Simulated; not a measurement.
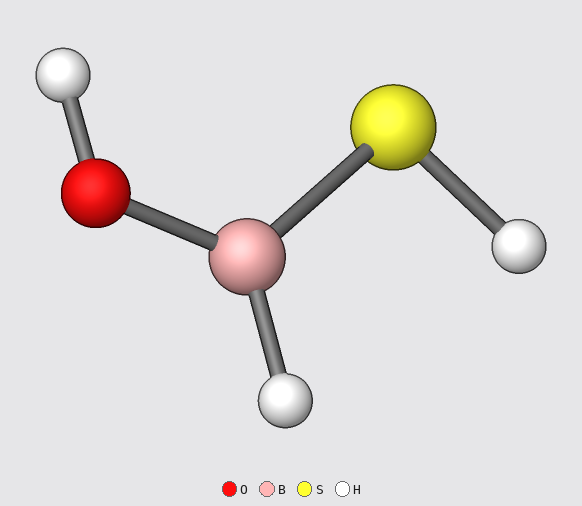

The picture shows the input geometry.

Input:

```yaml
crystal:
  periodic: [false, false, false]
  atoms:
    - {symbol: O, position_ang: [-1.088600, -0.089350, -0.985490]}
    - {symbol: B, position_ang: [0.050350, 0.169860, -0.362550]}
    - {symbol: S, position_ang: [0.358980, -0.380870, 1.336680]}
    - {symbol: H, position_ang: [-1.767610, -0.583060, -0.521890]}
    - {symbol: H, position_ang: [0.868260, 0.770930, -0.940920]}
    - {symbol: H, position_ang: [1.578620, 0.112490, 1.474170]}
basis:
  gaussian: {orbitals: def2-TZVP}
hamiltonian: {xc: pbe0, dispersion: d4}
relax: {f_tol: 0.005, max_steps: 200}
```

Command:

```sh
dft run in.yaml --threads 2 --pin off --events-out ev --progress --plain --max-ram 4352MiB
```

What the program printed (its end):

```
mean field -13604.09448295 eV, -499.9412510620 hartree, gradient 8.6e-5 eV, S^2 0.000000; 1 other end points of the search recorded, 0 dependent functions left out
the calculation of the forces begins
reference -13604.09450743 eV, -499.9412519616 hartree; 16, 16 occupied and 101, 101 virtual orbitals, 723 factors
Total energy: -13604.16496946 eV, -499.9438413935 hartree
Atom 0 at    -1.104433    -0.090357    -1.001808 Å, force     0.000449     0.000359    -0.000280 eV/Å
Atom 1 at     0.054637     0.169675    -0.358106 Å, force     0.001074     0.000753    -0.000652 eV/Å
Atom 2 at     0.336897    -0.392492     1.342095 Å, force    -0.000482    -0.000260     0.000104 eV/Å
Atom 3 at    -1.753104    -0.587079    -0.495385 Å, force    -0.001046    -0.000749     0.000605 eV/Å
Atom 4 at     0.894345     0.783624    -0.941867 Å, force    -0.000217    -0.000141     0.000050 eV/Å
Atom 5 at     1.571657     0.116628     1.455072 Å, force     0.000223     0.000037     0.000172 eV/Å
Dipole moment:    -0.020353    -0.064566     0.136770 e Å
```

The PBE0-D4/def2-TZVP relaxation behind this (6 atoms in its input) needed 10 s of wall time on 2 threads of Arm Neoverse V1. The host was shared, and the program was a development build.
